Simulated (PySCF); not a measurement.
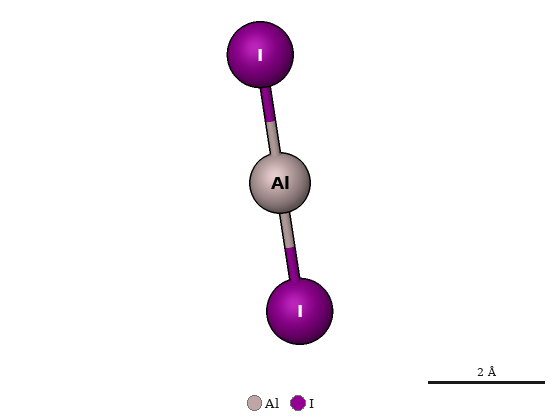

Ball-and-stick drawing of a structure.

The species has charge +1 and is a spin singlet.

Question: What is the molecular formula?

Answer: AlI2(+), 3 atoms: 1 aluminium and 2 iodine.

Question: How many bonds of each kind are drawn?

Answer: 2 Al–I. Sticks follow a distance rule.

Question: Which point group does it belong to?

Answer: D∞h.

More results for the same structure follow; atom numbers are the same in all pictures, views and colours differ. Computed geometry: PBE0/def2-TZVP with core potentials optimisation.

### Electronic properties

Properties computed with RKS-based PBE0, Al def2-TZVP, I def2-TZVP with ECP28; scalar-relativistic core potentials; density fitting (PySCF 2.14.0).

What does the calculation give?

- HOMO energy (Kohn–Sham orbital): −13.30 eV
- LUMO energy (Kohn–Sham orbital): −7.91 eV
- HOMO–LUMO gap: 5.39 eV
- mean static polarisability: 84.5 bohr³
- ideal-gas entropy at 298 K (rigid rotor, harmonic): 303.8 J/(mol K)
- harmonic zero-point energy: 5.7 kJ/mol

### Vibrations

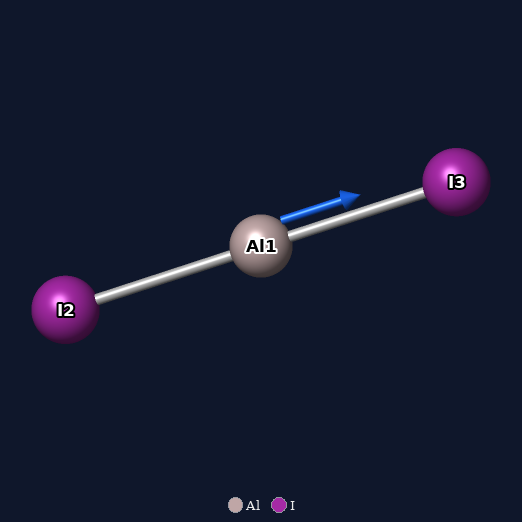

The arrows show one normal mode. Harmonic vibrations computed with RKS-based PBE0, Al def2-TZVP, I def2-TZVP with ECP28; scalar-relativistic core potentials; density fitting (PySCF 2.14.0) at a stationary point of the same level.

Question: What kind of motion is it?

Answer: Mostly out-of-phase stretching of 2 Al–I bonds.

Question: At what wavenumber does it lie?

Answer: 577 cm⁻¹, symmetry σu+ in D∞h, infrared intensity 145 km/mol; it is mode 4 of 4 counted from the lowest.

### Charges

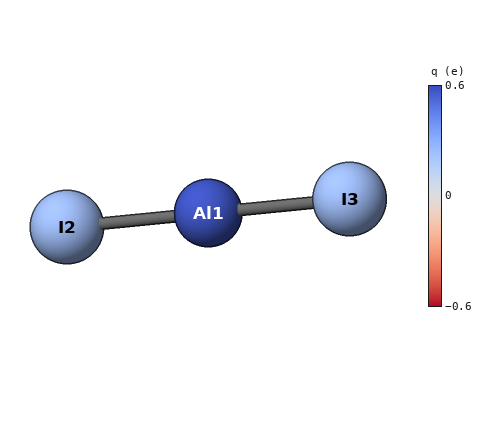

Atoms are coloured by their Mulliken charges. Level of theory: RKS-based PBE0, Al def2-TZVP, I def2-TZVP with ECP28; scalar-relativistic core potentials; density fitting (PySCF 2.14.0).

List the Mulliken charges.

```json
{"atom": "Al1", "value (e)": "0.56"}
{"atom": "I2", "value (e)": "0.22"}
{"atom": "I3", "value (e)": "0.22"}
```

Mulliken values depend strongly on the basis set and can even reverse the polarity of a bond.

Cost: the PySCF run behind this (3 atoms in its input) needed 16 s of wall time on 4 threads (processor not recorded).
